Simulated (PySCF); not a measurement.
**NMR shielding calculation, with input and output: C6H11N**

C6H11N (2-ethylbutanenitrile), computed with GIAO HSE06/STO-3G NMR shielding, non-relativistic, gas phase (PySCF 2.14.0).

The geometry comes from this level: GFN2-xTB. It belongs to a series of runs on one base structure; here: HSE06/STO-3G; grid level 1. Figures and captions count atoms from 1; the log counts them from 0 in places.

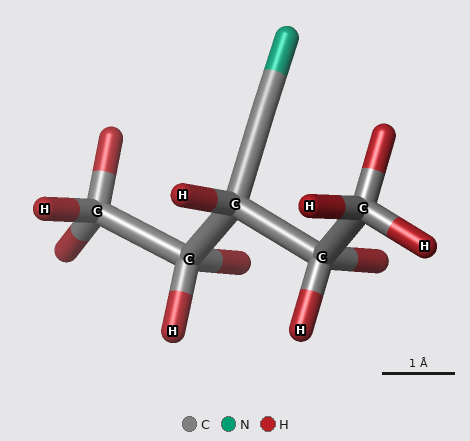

The input geometry (stick view, seen at a tilt).

Input
```
{"job": {"kind": "nmr", "xc": "HSE06", "basis": "STO-3G", "pop": true, "grid": 1}, "charge": 0, "multiplicity": 1}
C     -2.514937     0.116714     0.400427
C     -1.332327    -0.135548    -0.526756
C      0.012210    -0.013516     0.209086
C      0.179326     1.342026     0.679273
N      0.311720     2.423450     1.026479
C      1.198278    -0.390530    -0.693364
C      2.516857    -0.393258     0.070149
H     -2.532236    -0.612599     1.208212
H     -3.449199     0.039925    -0.150411
H     -2.453265     1.111438     0.836762
H     -1.353832     0.579358    -1.352667
H     -1.405430    -1.139827    -0.950885
H      0.004399    -0.673714     1.085871
H      1.012328    -1.382803    -1.111150
H      1.255442     0.317959    -1.523135
H      2.711523     0.587127     0.499674
H      3.337657    -0.646409    -0.596154
H      2.492727    -1.123475     0.876933
```

The first line tells a small driver script what to run in PySCF; the rest is the geometry in Å.

Launch command:
```bash
OMP_NUM_THREADS=1 python <driver script> task.json out
```

Output
```
final grid: 63392 points
cycle   1  E = -286.0995817118  dE =  7.324e-01  |g| = 4.894e-01  |ddm| = 5.257e+00
cycle   2  E = -285.8395290426  dE =  2.601e-01  |g| = 1.093e+00  |ddm| = 1.579e+00
cycle   3  E = -286.1678009054  dE = -3.283e-01  |g| = 7.512e-02  |ddm| = 1.131e+00
cycle   4  E = -286.1694330452  dE = -1.632e-03  |g| = 1.233e-02  |ddm| = 1.050e-01
cycle   5  E = -286.1694791451  dE = -4.610e-05  |g| = 1.844e-03  |ddm| = 1.857e-02
cycle   6  E = -286.1694804221  dE = -1.277e-06  |g| = 4.514e-04  |ddm| = 3.481e-03
cycle   7  E = -286.1694804771  dE = -5.504e-08  |g| = 1.100e-04  |ddm| = 6.437e-04
cycle   8  E = -286.1694804806  dE = -3.438e-09  |g| = 2.402e-05  |ddm| = 1.343e-04
cycle   9  E = -286.1694804807  dE = -1.418e-10  |g| = 5.201e-06  |ddm| = 2.170e-05
converged SCF energy = -286.1694804807

GIAO shielding tensors (ppm)
atom      isotropic    diamagn.    paramagn.     s11        s22        s33       span
  0 C      215.866     242.957     -27.091    208.144    209.603    229.850     21.706
  1 C      205.914     244.636     -38.722    192.102    204.915    220.724     28.621
  2 C      201.863     245.732     -43.869    188.866    202.423    214.299     25.434
  3 C      143.050     269.121    -126.071     64.849     71.074    293.228    228.379
  4 N       74.873     322.735    -247.863    -47.808    -40.284    312.711    360.519
  5 C      205.922     244.659     -38.737    192.139    204.936    220.691     28.552
  6 C      215.876     242.958     -27.082    208.145    209.613    229.871     21.725
  7 H       32.109      30.431       1.678     26.973     29.697     39.656     12.684
  8 H       31.902      28.647       3.255     26.443     28.181     41.081     14.638
  9 H       31.746      30.489       1.257     26.064     30.879     38.295     12.230
 10 H       31.531      32.407      -0.876     26.128     30.423     38.041     11.912
 11 H       31.746      32.250      -0.504     25.021     30.836     39.382     14.362
 12 H       31.170      33.752      -2.582     26.333     30.227     36.951     10.618
 13 H       31.748      32.255      -0.507     25.019     30.844     39.380     14.361
 14 H       31.529      32.409      -0.879     26.129     30.420     38.040     11.912
 15 H       31.747      30.493       1.255     26.065     30.880     38.297     12.231
 16 H       31.906      28.652       3.253     26.445     28.185     41.087     14.642
 17 H       32.110      30.434       1.676     26.974     29.697     39.660     12.686
```

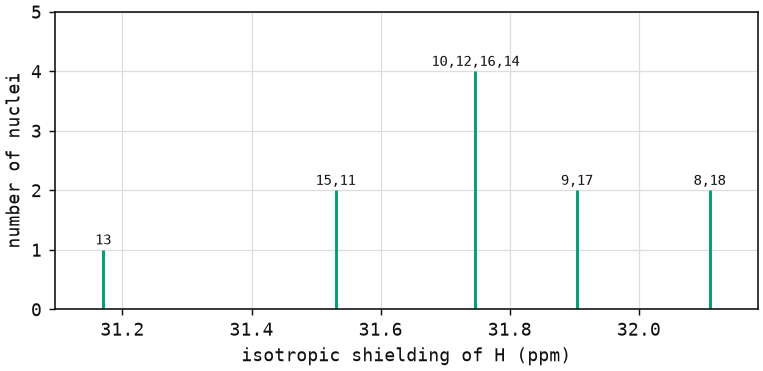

Isotropic shieldings of the hydrogen nuclei in this fixed geometry, labelled by atom number; shielding grows to the right, so chemical shift grows to the left. The least shielded is H13 (31.2 ppm), the most shielded H18 (32.1 ppm).

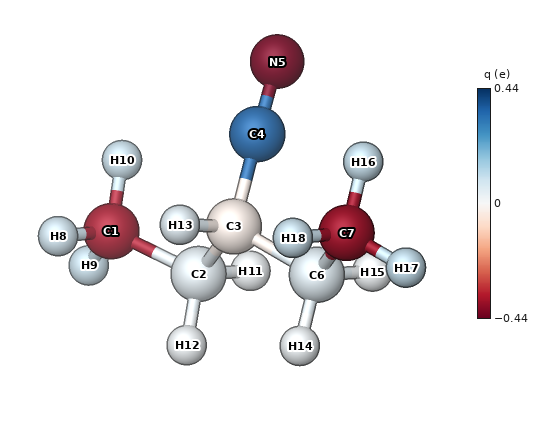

ESP-fitted charges, as the colour of each atom (ball-and-stick view, seen at a tilt; atoms are numbered from 1 in the order of the input). By element: C −0.38 to +0.35, N −0.42 and H +0.02 to +0.11 e.

Results in brief

- outcome: converged
- total energy: −286.169480 hartree
- HOMO: −7.13 eV
- LUMO: 4.11 eV
- dipole moment: 3.12 D
- isotropic shielding, C: 143.1 to 215.9 ppm
- isotropic shielding, N: 74.9 ppm
- isotropic shielding, H: 31.2 to 32.1 ppm
- hardware: 1 CPU thread, shared host
- wall time: 7.8 s
- peak memory: 0.66 GiB

Notes

Settings chosen away from the usual ones: HSE06/STO-3G; grid level 1.

Hardware: one thread of Arm Neoverse V1. The machine was shared with other jobs.
